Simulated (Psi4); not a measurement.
# Single-point calculation, with input and output: C₂H₃F₃

System: C₂H₃F₃, SMILES FCC(F)F.
Method: TPSSh/6-31G*, RKS (Psi4 1.11).

The geometry comes from this level: PBE0-D4/def2-TZVP.

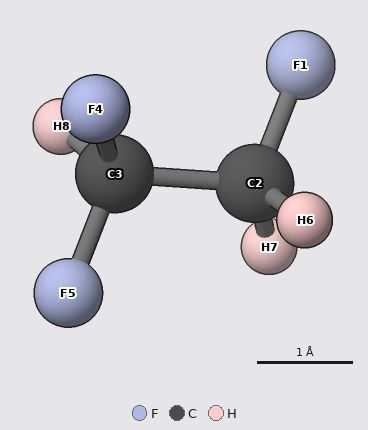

Fig. 1: The input geometry (ball-and-stick view, seen at a tilt; atoms are numbered from 1 in the order of the input). Bond lengths as drawn: C–C 1.51 Å, C–F 1.35 to 1.37 Å and C–H 1.09 Å.

**The input (calc.py)**
```python
import psi4

psi4.set_memory(1600000000)
psi4.set_num_threads(1)
psi4.set_output_file('c2h3f3.out', False)

geom = psi4.geometry("""
0 1
F     -1.142800    -0.681000     1.163100
C     -0.188200     0.195100     0.711800
C      0.172900    -0.152400    -0.711300
F      0.824200    -1.335800    -0.756500
F      1.011700     0.803600    -1.182200
H      0.701700     0.118900     1.342500
H     -0.588500     1.211500     0.747300
H     -0.698800    -0.217000    -1.370500
symmetry c1
""")

psi4.set_options({
    'basis': '6-31G*',
    'scf_type': 'df',
    'scf_initial_accelerator': 'none',
})

e_tot = psi4.energy('tpssh')
print('E =', round(e_tot, 9))
for k, v in sorted(psi4.core.scalar_variables().items()):
    print(f'{k:45s} {v:18.10f}')
```

Run on 1 thread of Intel Xeon (Granite Rapids), 16 GiB of memory available, shared host.

Run as:
```bash
python calc.py
```

**Log**
```
Psi4 1.11 release

   => Loading Basis Set <=

    Name: 6-31G*
    Role: ORBITAL
    Keyword: BASIS

         ---------------------------------------------------------
                                   SCF
                              RKS Reference
                        1 Threads,   1525 MiB Core
         ---------------------------------------------------------

  ==> Geometry <==

    Molecular point group: c1
    Full point group: C1

    Geometry (in Angstrom), charge = 0, multiplicity = 1:

       Center              X                  Y                   Z               Mass
    ------------   -----------------  -----------------  -----------------  -----------------
         F           -1.290314936165    -0.426123951512     1.329779983346    18.998403162730
         C           -0.335714936165     0.449976048488     0.878479983346    12.000000000000
         C            0.025385063835     0.102476048488    -0.544620016654    12.000000000000
         F            0.676685063835    -1.080923951512    -0.589820016654    18.998403162730
         F            0.864185063835     1.058476048488    -1.015520016654    18.998403162730
         H            0.554185063835     0.373776048488     1.509179983346     1.007825032230
         H           -0.736014936165     1.466376048488     0.913979983346     1.007825032230
         H           -0.846314936165     0.037876048488    -1.203820016654     1.007825032230

  Running in c1 symmetry.

  Rotational constants: A =      0.30543  B =      0.12178  C =      0.09401 [cm^-1]
  Rotational constants: A =   9156.49358  B =   3650.86436  C =   2818.35726 [MHz]
  Nuclear repulsion =  191.359785586364609

  Charge       = 0
  Multiplicity = 1
  Electrons    = 42
  Nalpha       = 21
  Nbeta        = 21

  ==> Algorithm <==

  SCF Algorithm Type is DF.
  DIIS enabled.
  MOM disabled.
  Fractional occupation disabled.
  Guess Type is SAD.
  Energy threshold   = 1.00e-06
  Density threshold  = 1.00e-06
  Integral threshold = 1.00e-12

  ==> Primary Basis <==

  Basis Set: 6-31G*
    Blend: 6-31G*
    Number of shells: 36
    Number of basis functions: 81
    Number of Cartesian functions: 81
    Spherical Harmonics?: false
    Max angular momentum: 2

  ==> DFT Potential <==

   => LibXC <=

    Version 7.1.2

   => Composite Functional: TPSSH <=

    TPSSh Hyb-GGA Exchange-Correlation Functional

    Deriv               =              1
    GGA                 =           TRUE
    Meta                =           TRUE

    Exchange Hybrid     =           TRUE
    MP2 Hybrid          =          FALSE

   => Exchange Functionals <=

    0.9000   Tao, Perdew, Staroverov & Scuseria

   => Exact (HF) Exchange <=

    0.1000               HF

   => Correlation Functionals <=

    1.0000   Tao, Perdew, Staroverov & Scuseria

   => LibXC Density Thresholds  <==

    XC_HYB_MGGA_XC_TPSSH:  1.00E-15

   => Molecular Quadrature <=

    Radial Scheme          =       TREUTLER
    Pruning Scheme         =           NONE
    Nuclear Scheme         =       TREUTLER

    Blocking Scheme        =         OCTREE
    BS radius alpha        =              1
    Pruning alpha          =              1
    Radial Points          =             75
    Spherical Points       =            302
    Total Points           =         171510
    Total Blocks           =           1338
    Max Points             =            256
    Max Functions          =             79
    Weights Tolerance      =       1.00E-15

   => Loading Basis Set <=

    Name: (6-31G* AUX)
    Role: JKFIT
    Keyword: DF_BASIS_SCF

  ==> Integral Setup <==

  DFHelper Memory: AOs need 0.026 GiB; user supplied 0.251 GiB.
  SCF_SUBTYPE=INCORE selected. In-core MEM_DF algorithm will be used.
  Using in-core AOs.

  ==> MemDFJK: Density-Fitted J/K Matrices <==

    J tasked:                   Yes
    K tasked:                   Yes
    wK tasked:                   No
    Memory [MiB]:               256
    Algorithm:                 Core
    Schwarz Cutoff:           1E-12
    Mask sparsity (%):       1.1279
    Fitting Condition:        1E-10

   => Auxiliary Basis Set <=

  Basis Set: (6-31G* AUX)
    Blend: CC-PVDZ-JKFIT
    Number of shells: 147
    Number of basis functions: 480
    Number of Cartesian functions: 480
    Spherical Harmonics?: false
    Max angular momentum: 3

  Cached 100.0% of DFT collocation blocks in 0.867 [GiB].

  Minimum eigenvalue in the overlap matrix is 2.8593936881E-03.
  Reciprocal condition number of the overlap matrix is 4.3724219636E-04.
    Using symmetric orthogonalization.

  ==> Pre-Iterations <==

  SCF Guess: Superposition of Atomic Densities via on-the-fly atomic UHF (no occupation information).

   -------------------------
    Irrep   Nso     Nmo
   -------------------------
     A         81      81
   -------------------------
    Total      81      81
   -------------------------

  ==> Iterations <==

                           Total Energy        Delta E     RMS |[F,P]|

   @DF-RKS iter SAD:  -377.12665583481572   -3.77127e+02   0.00000e+00
   @DF-RKS iter   1:  -377.43829228439512   -3.11636e-01   5.54106e-03 DIIS
   @DF-RKS iter   2:  -377.44565002327056   -7.35774e-03   5.40000e-03 DIIS
   @DF-RKS iter   3:  -377.51588257395014   -7.02326e-02   7.53749e-04 DIIS
   @DF-RKS iter   4:  -377.51705661689624   -1.17404e-03   2.67650e-04 DIIS
   @DF-RKS iter   5:  -377.51723500761602   -1.78391e-04   3.79182e-05 DIIS
   @DF-RKS iter   6:  -377.51723786478141   -2.85717e-06   1.74733e-05 DIIS
   @DF-RKS iter   7:  -377.51723857202921   -7.07248e-07   4.32189e-06 DIIS
   @DF-RKS iter   8:  -377.51723861178630   -3.97571e-08   8.66779e-07 DIIS
  Energy and wave function converged.

  ==> Post-Iterations <==

   Electrons on quadrature grid:
      Ntotal   =   41.9999999813 ; deviation = -1.866e-08

    Orbital Energies [Eh]
    ---------------------

    Doubly Occupied:

       1A    -24.626900     2A    -24.622782     3A    -24.608751
       4A    -10.282931     5A    -10.210948     6A     -1.228154
       7A     -1.176494     8A     -1.168081     9A     -0.750349
      10A     -0.633525    11A     -0.539822    12A     -0.526647
      13A     -0.508559    14A     -0.471137    15A     -0.463329
      16A     -0.398467    17A     -0.389783    18A     -0.368437
      19A     -0.360881    20A     -0.330116    21A     -0.304868

    Virtual:

      22A      0.071601    23A      0.109063    24A      0.117907
      25A      0.149093    26A      0.188271    27A      0.208508
      28A      0.241614    29A      0.496728    30A      0.511916
      31A      0.532676    32A      0.552755    33A      0.622970
      34A      0.659459    35A      0.760613    36A      0.844267
      37A      0.855553    38A      0.897613    39A      1.005963
      40A      1.071799    41A      1.122515    42A      1.145233
      43A      1.179168    44A      1.274968    45A      1.328776
      46A      1.350459    47A      1.368256    48A      1.386692
      49A      1.393747    50A      1.417798    51A      1.580840
      52A      1.655583    53A      1.698234    54A      1.723530
      55A      1.775248    56A      1.782607    57A      1.812554
      58A      1.859672    59A      1.872223    60A      1.910600
      61A      2.011765    62A      2.046569    63A      2.076707
      64A      2.124450    65A      2.146047    66A      2.169755
      67A      2.174047    68A      2.268479    69A      2.392807
      70A      2.532282    71A      2.597531    72A      2.674950
      73A      2.747313    74A      3.006914    75A      3.023318
      76A      3.037558    77A      3.988216    78A      4.169690
      79A      4.441203    80A      4.492491    81A      4.627292

    Final Occupation by Irrep:
              A
    DOCC [    21 ]
    NA   [    21 ]
    NB   [    21 ]

  @DF-RKS Final Energy:  -377.51723861178630

   => Energetics <=

    Nuclear Repulsion Energy =            191.3597855863646089
    One-Electron Energy =                -902.9553316662044153
    Two-Electron Energy =                 373.3433442034388463
    DFT Exchange-Correlation Energy =     -39.2650367353853440
    Empirical Dispersion Energy =           0.0000000000000000
    VV10 Nonlocal Energy =                  0.0000000000000000
    Total Energy =                       -377.5172386117862970

Computation Completed

Properties will be evaluated at   0.000000,   0.000000,   0.000000 [a0]

Properties computed using the SCF density matrix

 Multipole Moments:

 ------------------------------------------------------------------------------------
     Multipole            Electronic (a.u.)      Nuclear  (a.u.)        Total (a.u.)
 ------------------------------------------------------------------------------------

 L = 1.  Multiply by 2.5417464519 to convert [e a0] to [Debye]
 Dipole X            :          1.0129737           -1.2002167           -0.1872430
 Dipole Y            :         -1.7040795            2.1837562            0.4796767
 Dipole Z            :         -1.3397762            1.4030447            0.0632685
 Magnitude           :                                                    0.5187992

 ------------------------------------------------------------------------------------

	total time  =          7 seconds =       0.12 minutes
```

**Standard output**
```
E = -377.517238612
CURRENT ENERGY                                   -377.5172386118
CURRENT REFERENCE ENERGY                         -377.5172386118
DD SOLVATION ENERGY                                 0.0000000000
DFT FUNCTIONAL TOTAL ENERGY                      -377.5172386118
DFT TOTAL ENERGY                                 -377.5172386118
DFT VV10 ENERGY                                     0.0000000000
DFT XC ENERGY                                     -39.2650367354
GRID ELECTRONS ALPHA                               20.9999999907
GRID ELECTRONS BETA                                20.9999999907
GRID ELECTRONS TOTAL                               41.9999999813
NUCLEAR REPULSION ENERGY                          191.3597855864
ONE-ELECTRON ENERGY                              -902.9553316662
PCM POLARIZATION ENERGY                             0.0000000000
PE ENERGY                                           0.0000000000
SCF ITERATION ENERGY                             -377.5172386118
SCF ITERATIONS                                      8.0000000000
SCF TOTAL ENERGY                                 -377.5172386118
TWO-ELECTRON ENERGY                               373.3433442034
XC GRID RADIAL POINTS                              75.0000000000
XC GRID SPHERICAL POINTS                          302.0000000000
XC GRID TOTAL POINTS                           171510.0000000000
```

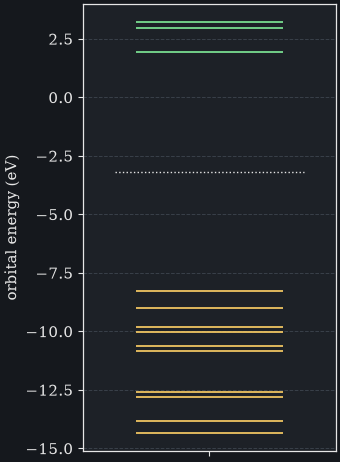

Fig. 2: Orbital energies near the frontier; the dotted line parts filled from empty levels, and levels within 0.02 eV of each other stand side by side. Highest filled −8.30 eV, lowest empty 1.95 eV, 10.25 eV apart.

**Key numbers**

```tsv
quantity	value
outcome	converged
total energy	−377.517239 hartree
basis functions	81
HOMO	−8.30 eV
LUMO	1.95 eV
dipole moment	1.32 D
wall time	7.8 s
peak memory	1.1 GiB
```
